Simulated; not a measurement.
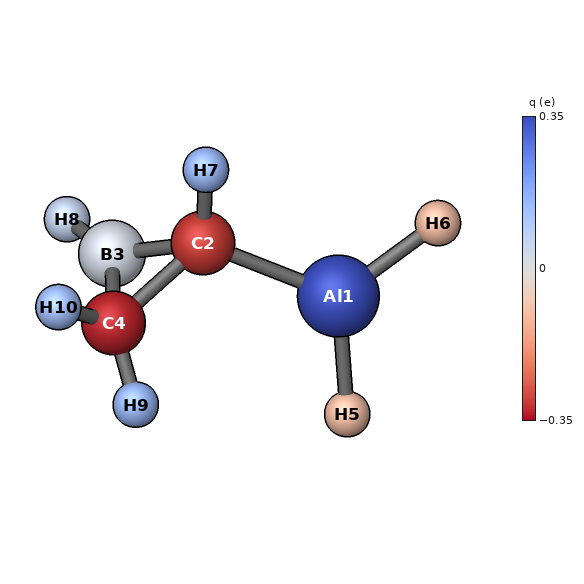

Atoms are coloured by their Mulliken charges. The computed structure is the end point of a PBE0-D4/def2-TZVP optimisation. No frequency run is at hand to confirm it as a minimum. Properties computed with RKS PBE0-D4/def2-TZVP.

**Which atom carries the highest charge (most positive or least negative)?**

Al1 (0.34 e).

**And the lowest?**

C4 (−0.33 e).

List the Mulliken charges.

```csv
atom,value (e)
Al1,0.34
C2,−0.30
B3,0.02
C4,−0.33
H5,−0.09
H6,−0.10
H7,0.14
H8,0.06
H9,0.14
H10,0.13
```

Mulliken values depend strongly on the basis set and can even reverse the polarity of a bond.

The PBE0-D4/def2-TZVP run behind this (10 atoms in its input) needed 17 s of wall time on 2 threads of AMD EPYC 9R45. The host was shared with other jobs. The program was a development build.
